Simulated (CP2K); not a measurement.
**C3H5NO (methoxyacetonitrile): levels of theory compared**

We compute a comparison of 3 runs (PBE0/TZV2P-MOLOPT-PBE0-GTH, r2SCAN/TZV2P-MOLOPT-SCAN-GTH, revPBE-D3(BJ)/TZV2P-MOLOPT-PBE-GTH) of C3H5NO (methoxyacetonitrile). 

The calculation is run with CP2K 2026.2.

### 1 Starting point

The species is C3H5NO (10 atoms), meant as a singlet with charge 0. SMILES: `COCC#N`. The shape is that of a PBE0-D4/def2-TZVP optimisation. This is one conformer, not always the lowest.

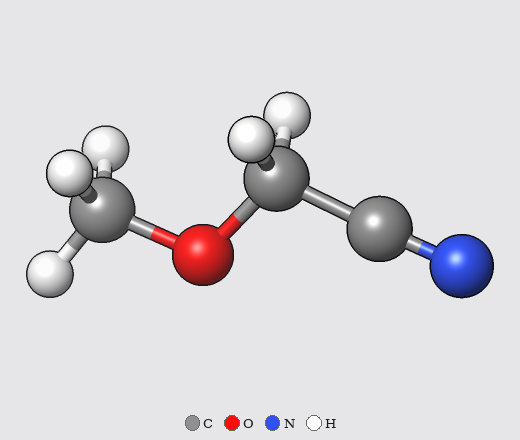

Viewed from a chosen angle; carbon grey, oxygen red, nitrogen blue, hydrogen white.

### 2 A single-point energy at PBE0/TZV2P-MOLOPT-PBE0-GTH (core potential) (run 1)

gas.inp reads:

```
&global
   project gas
   run_type ENERGY
   print_level MEDIUM
&end global

&force_eval
   method QS
   &dft
      basis_set_file_name BASIS_MOLOPT_UZH
      basis_set_file_name BASIS_ADMM_UZH
      potential_file_name POTENTIAL_UZH
      &qs
         method GPW
         eps_default 1.0E-10
      &end qs
      &mgrid
         cutoff 400
         rel_cutoff 50
         ngrids 4
      &end mgrid
      &poisson
         periodic NONE
         poisson_solver MULTIPOLE
      &end poisson
      &scf
         scf_guess ATOMIC
         eps_scf 1.0E-06
         max_scf 100
         added_mos 10
         &diagonalization
            algorithm STANDARD
         &end diagonalization
         &mixing
            method DIRECT_P_MIXING
            alpha 0.4
         &end mixing
      &end scf
      &xc
         &xc_functional
            &pbe
               scale_x 0.75
               scale_c 1.0
            &end pbe
         &end xc_functional
         &hf
            fraction 0.25
            &screening
               eps_schwarz 1.0E-09
            &end screening
            &memory
               max_memory 1050
            &end memory
         &end hf
      &end xc
      &auxiliary_density_matrix_method
         admm_type ADMMS
         exch_correction_func PBEX
      &end auxiliary_density_matrix_method
      &print
         &moments
            periodic F
            reference COM
            max_moment 1
         &end moments
         &mo ON
            energies T
            occupation_numbers T
            ndigits 6
            &each
               qs_scf 0
            &end each
            add_last NUMERIC
         &end mo
         &hirshfeld OFF
         &end hirshfeld
      &end print
   &end dft
   &subsys
      &cell
         abc 9 9 12.3
         periodic NONE
      &end cell
      &coord
         C      0.002500    -0.162100    -1.509400
         O      0.669600    -0.111300    -0.272700
         C     -0.217300     0.116000     0.780100
         C      0.518300     0.160200     2.039200
         N      1.066300     0.200800     3.047400
         H     -0.510800     0.783800    -1.727000
         H      0.758500    -0.341100    -2.272200
         H     -0.733400    -0.976600    -1.534700
         H     -0.975100    -0.679200     0.851800
         H     -0.753400     1.070000     0.660800
      &end coord
      &topology
         &center_coordinates
         &end center_coordinates
      &end topology
      &kind C
         basis_set ORB TZV2P-MOLOPT-PBE0-GTH-q4
         basis_set AUX_FIT admm-tzp-q4
         potential GTH-PBE0-q4
      &end kind
      &kind O
         basis_set ORB TZV2P-MOLOPT-PBE0-GTH-q6
         basis_set AUX_FIT admm-tzp-q6
         potential GTH-PBE0-q6
      &end kind
      &kind N
         basis_set ORB TZV2P-MOLOPT-PBE0-GTH-q5
         basis_set AUX_FIT admm-tzp-q5
         potential GTH-PBE0-q5
      &end kind
      &kind H
         basis_set ORB TZV2P-MOLOPT-PBE0-GTH-q1
         basis_set AUX_FIT admm-tzp-q1
         potential GTH-PBE0-q1
      &end kind
   &end subsys
&end force_eval
```

On the command line:

```console
$ OMP_NUM_THREADS=1 cp2k.psmp -i gas.inp -o gas.out
```

What it wrote:

```text
CP2K| version string:                                       CP2K version 2026.2
[...]
 GLOBAL| Method name                                                        CP2K
[...]
 GLOBAL| Run type                                                         ENERGY
[...]
 DFT| Spin restricted Kohn-Sham (RKS) calculation                            RKS
 DFT| Multiplicity                                                             1
[...]
 DFT| Charge                                                                   0
[...]
 FUNCTIONAL| PBE:
 QS| Method:                                                                 GPW
[...]
 QS| Density cutoff [a.u.]:                                                200.0
[...]
 QS| Relative density cutoff [a.u.]:                                        25.0
[...]
                             - Atoms:                                         10
[...]
                             - Spherical basis functions:                    215
[...]
 Number of electrons:                                                         28
[...]
     1 P_Mix/Diag. 0.40E+00    9.2     2.34033591       -42.0102613909 -4.20E+01
[...]
    17 DIIS/Diag.  0.19E-06    4.9     0.00000017       -45.9357528346 -4.86E-12
  *** SCF run converged in    17 steps ***
[...]
  Overlap energy of the core charge distribution:               0.00001053058723
  Self energy of the core charge distribution:               -112.83339543610903
  Core Hamiltonian energy:                                     33.90311505903771
  Hartree energy:                                              45.94837885918582
  Exchange-correlation energy:                                 -9.97901123158412
  Hartree-Fock Exchange energy:                                -2.97485061574716
  Total energy:                                               -45.93575283462955
[...]
  Dipole moment [Debye]
    X= -0.3088180E+01 Y= -0.1787818E-01 Z= -0.3759076E+01  Total=      4.8649591
 ENERGY| Total FORCE_EVAL ( QS ) energy [hartree]            -45.935752834629547
[...]
```

It took 1.9 min on 1 thread of Intel Xeon at 2.70GHz, shared host; peak memory 1.1 GiB.

### 3 The energy at r2SCAN/TZV2P-MOLOPT-SCAN-GTH (core potential) (run 2)

run.inp reads:

```
&global
 project run
 run_type ENERGY
 print_level MEDIUM
&end global
&force_eval
 method Quickstep
 &dft
  basis_set_file_name BASIS_MOLOPT_UZH
  potential_file_name POTENTIAL_UZH
  charge 0
  multiplicity 1
  &qs
   method GPW
   eps_default 1.0E-10
  &end qs
  ! plane-wave cutoff in Ry
  &mgrid
   cutoff 550
   rel_cutoff 50
   ngrids 4
  &end mgrid
  &poisson
   periodic NONE
   poisson_solver MULTIPOLE
  &end poisson
  &scf
   scf_guess ATOMIC
   eps_scf 1.0E-06
   max_scf 100
   added_mos 3
   &diagonalization
    algorithm STANDARD
   &end diagonalization
   &mixing
    method DIRECT_P_MIXING
    alpha 0.4
   &end mixing
  &end scf
  ! functional
  &xc
   &xc_functional
    &mgga_x_r2scan
    &end mgga_x_r2scan
    &mgga_c_r2scan
    &end mgga_c_r2scan
   &end xc_functional
  &end xc
  ! extra output
  &print
   &moments
    periodic F
    reference COM
    max_moment 1
   &end moments
   &mo ON
    energies T
    occupation_numbers T
    ndigits 6
    &each
     qs_scf 0
    &end each
    add_last NUMERIC
   &end mo
   &hirshfeld OFF
   &end hirshfeld
  &end print
 &end dft
 ! atoms, cell and kinds
 &subsys
  &cell
   abc [angstrom] 9 9 12.3
   periodic NONE
  &end cell
  &coord
   C      0.002500    -0.162100    -1.509400
   O      0.669600    -0.111300    -0.272700
   C     -0.217300     0.116000     0.780100
   C      0.518300     0.160200     2.039200
   N      1.066300     0.200800     3.047400
   H     -0.510800     0.783800    -1.727000
   H      0.758500    -0.341100    -2.272200
   H     -0.733400    -0.976600    -1.534700
   H     -0.975100    -0.679200     0.851800
   H     -0.753400     1.070000     0.660800
  &end coord
  &topology
   &center_coordinates
   &end center_coordinates
  &end topology
  &kind C
   basis_set TZV2P-MOLOPT-SCAN-GTH-q4
   potential GTH-SCAN-q4
  &end kind
  &kind O
   basis_set TZV2P-MOLOPT-SCAN-GTH-q6
   potential GTH-SCAN-q6
  &end kind
  &kind N
   basis_set TZV2P-MOLOPT-SCAN-GTH-q5
   potential GTH-SCAN-q5
  &end kind
  &kind H
   basis_set TZV2P-MOLOPT-SCAN-GTH-q1
   potential GTH-SCAN-q1
  &end kind
 &end subsys
&end force_eval
```

On the command line:

```console
$ OMP_NUM_THREADS=1 cp2k.psmp -i run.inp -o run.out
```

What it wrote:

```text
CP2K| version string:                                       CP2K version 2026.2
[...]
 GLOBAL| Method name                                                        CP2K
[...]
 GLOBAL| Run type                                                         ENERGY
[...]
 DFT| Spin restricted Kohn-Sham (RKS) calculation                            RKS
 DFT| Multiplicity                                                             1
[...]
 DFT| Charge                                                                   0
[...]
 FUNCTIONAL| MGGA_X_R2SCAN:
[...]
 FUNCTIONAL| MGGA_C_R2SCAN:
[...]
 QS| Method:                                                                 GPW
[...]
 QS| Density cutoff [a.u.]:                                                275.0
[...]
 QS| Relative density cutoff [a.u.]:                                        25.0
[...]
                             - Atoms:                                         10
[...]
                             - Spherical basis functions:                    215
[...]
 Number of electrons:                                                         28
[...]
     1 P_Mix/Diag. 0.40E+00    7.6     0.93164669       -45.4250986050 -4.54E+01
[...]
    15 DIIS/Diag.  0.96E-06    8.7     0.00000039       -45.8973163917  1.16E-11
  *** SCF run converged in    15 steps ***
[...]
  Overlap energy of the core charge distribution:               0.00000849643724
  Self energy of the core charge distribution:               -114.46948654400242
  Core Hamiltonian energy:                                     34.03261894892086
  Hartree energy:                                              47.48972417964436
  Exchange-correlation energy:                                -12.95018147271324
  Total energy:                                               -45.89731639171319
[...]
  Dipole moment [Debye]
    X= -0.2993444E+01 Y= -0.2922053E-01 Z= -0.3755723E+01  Total=      4.8028135
 ENERGY| Total FORCE_EVAL ( QS ) energy [hartree]            -45.897316391713190
[...]
```

Wall time 2.1 min (1 thread of Intel Xeon at 2.70GHz, shared host); peak memory 1.3 GiB.

### 4 The energy at revPBE-D3(BJ)/TZV2P-MOLOPT-PBE-GTH (core potential) (run 3)

molecule.xyz reads:

```xyz
10

C      0.002500    -0.162100    -1.509400
O      0.669600    -0.111300    -0.272700
C     -0.217300     0.116000     0.780100
C      0.518300     0.160200     2.039200
N      1.066300     0.200800     3.047400
H     -0.510800     0.783800    -1.727000
H      0.758500    -0.341100    -2.272200
H     -0.733400    -0.976600    -1.534700
H     -0.975100    -0.679200     0.851800
H     -0.753400     1.070000     0.660800
```

run.inp reads:

```
&GLOBAL
  PROJECT_NAME run
  RUN_TYPE ENERGY
  PRINT_LEVEL MEDIUM
&END GLOBAL

&FORCE_EVAL
  METHOD QS
  &DFT
    BASIS_SET_FILE_NAME BASIS_MOLOPT_UZH
    POTENTIAL_FILE_NAME POTENTIAL_UZH
    # Quickstep
    &QS
      METHOD GPW
      EPS_DEFAULT 1.0E-10
    &END QS
    &MGRID
      CUTOFF 400
      REL_CUTOFF 50
      NGRIDS 4
    &END MGRID
    # no periodic images
    &POISSON
      PERIODIC NONE
      POISSON_SOLVER MULTIPOLE
    &END POISSON
    &SCF
      SCF_GUESS ATOMIC
      EPS_SCF 1.0E-06
      MAX_SCF 80
      ADDED_MOS 3
      &DIAGONALIZATION
        ALGORITHM STANDARD
      &END DIAGONALIZATION
      &MIXING
        METHOD PULAY_MIXING
        ALPHA 0.4
        NBUFFER 4
      &END MIXING
    &END SCF
    # functional
    &XC
      &XC_FUNCTIONAL
        &PBE
          PARAMETRIZATION REVPBE
        &END PBE
      &END XC_FUNCTIONAL
      &VDW_POTENTIAL
        POTENTIAL_TYPE PAIR_POTENTIAL
        &PAIR_POTENTIAL
          TYPE DFTD3(BJ)
          PARAMETER_FILE_NAME dftd3.dat
          REFERENCE_FUNCTIONAL revPBE
          R_CUTOFF 15
        &END PAIR_POTENTIAL
      &END VDW_POTENTIAL
    &END XC
    # extra output
    &PRINT
      &MOMENTS
        PERIODIC F
        REFERENCE COM
        MAX_MOMENT 1
      &END MOMENTS
      &MO ON
        ENERGIES T
        OCCUPATION_NUMBERS T
        NDIGITS 6
        &EACH
          QS_SCF 0
        &END EACH
        ADD_LAST NUMERIC
      &END MO
      &HIRSHFELD OFF
      &END HIRSHFELD
    &END PRINT
  &END DFT
  &SUBSYS
    # vacuum box
    &CELL
      ABC 9 9 12.3
      PERIODIC NONE
    &END CELL
    &TOPOLOGY
      COORD_FILE_NAME molecule.xyz
      COORD_FILE_FORMAT XYZ
      &CENTER_COORDINATES
      &END CENTER_COORDINATES
    &END TOPOLOGY
    &KIND C
      BASIS_SET TZV2P-MOLOPT-PBE-GTH-q4
      POTENTIAL GTH-PBE-q4
    &END KIND
    &KIND O
      BASIS_SET TZV2P-MOLOPT-PBE-GTH-q6
      POTENTIAL GTH-PBE-q6
    &END KIND
    &KIND N
      BASIS_SET TZV2P-MOLOPT-PBE-GTH-q5
      POTENTIAL GTH-PBE-q5
    &END KIND
    &KIND H
      BASIS_SET TZV2P-MOLOPT-PBE-GTH-q1
      POTENTIAL GTH-PBE-q1
    &END KIND
  &END SUBSYS
&END FORCE_EVAL
```

On the command line:

```console
$ OMP_NUM_THREADS=1 cp2k.psmp -i run.inp > run.out 2>&1
```

What it wrote:

```text
CP2K| version string:                                       CP2K version 2026.2
[...]
 GLOBAL| Method name                                                        CP2K
[...]
 GLOBAL| Run type                                                         ENERGY
[...]
 DFT| Spin restricted Kohn-Sham (RKS) calculation                            RKS
 DFT| Multiplicity                                                             1
[...]
 DFT| Charge                                                                   0
[...]
 FUNCTIONAL| PBE:
[...]
 QS| Method:                                                                 GPW
[...]
 QS| Density cutoff [a.u.]:                                                200.0
[...]
 QS| Relative density cutoff [a.u.]:                                        25.0
[...]
                             - Atoms:                                         10
[...]
                             - Spherical basis functions:                    215
[...]
 Number of electrons:                                                         28
[...]
     1 NoMix/Diag. 0.40E+00    2.8     0.77408175       -45.5427137487 -4.55E+01
[...]
    32 Pulay/Diag. 0.40E+00    3.3     0.00000042       -46.0348473530  1.21E-07
  *** SCF run converged in    32 steps ***
[...]
  Overlap energy of the core charge distribution:               0.00000971663859
  Self energy of the core charge distribution:               -113.41584467385972
  Core Hamiltonian energy:                                     34.19868163162595
  Hartree energy:                                              46.27337889476561
  Exchange-correlation energy:                                -13.07505810098253
  Dispersion energy:                                           -0.01601482118672
  Total energy:                                               -46.03484735299882
[...]
  Dipole moment [Debye]
    X= -0.2901437E+01 Y= -0.2772316E-01 Z= -0.3630154E+01  Total=      4.6472703
 ENERGY| Total FORCE_EVAL ( QS ) energy [hartree]            -46.034847352998824
[...]
```

It took 1.8 min on 1 thread of Intel Xeon at 2.70GHz, shared host; peak memory 1.3 GiB.

### 5 All runs side by side

```tsv
run	level	core potential	cutoff	energy (Eh)	dipole moment (D)	HOMO energy (eV)	LUMO energy (eV)	wall time
1	PBE0/TZV2P-MOLOPT-PBE0-GTH (core potential)	GTH-PBE0	400	-45.935753	4.86	-8.27	0.07	1.9 min
2	r2SCAN/TZV2P-MOLOPT-SCAN-GTH (core potential)	GTH-SCAN	550	-45.897316	4.80	-7.06	-0.75	2.1 min
3	revPBE-D3(BJ)/TZV2P-MOLOPT-PBE-GTH (core potential)	GTH-PBE	400	-46.034847	4.65	-6.65	-0.90	1.8 min
```

### 6 Results

| quantity | value |
| --- | --- |
| run 3: total energy | -46.03485 Eh |
| run 3: dipole moment | 4.65 D |
| run 3: HOMO energy | -6.65 eV |
| run 3: LUMO energy | -0.90 eV |
| run 3: HOMO–LUMO gap | 5.75 eV |
| run 3: dispersion energy | -42.05 kJ/mol |

**Reading.** The dipole moment (its size) runs from 4.65 D (revPBE-D3(BJ)/TZV2P-MOLOPT-PBE-GTH) to 4.86 D (PBE0/TZV2P-MOLOPT-PBE0-GTH). The two ends differ in method and basis. The HOMO–LUMO gap runs from 5.75 eV (revPBE-D3(BJ)/TZV2P-MOLOPT-PBE-GTH) to 8.33 eV (PBE0/TZV2P-MOLOPT-PBE0-GTH). Totals of different functionals can't be ranked against each other. All runs together took 5.7 min, the longest 2.1 min.
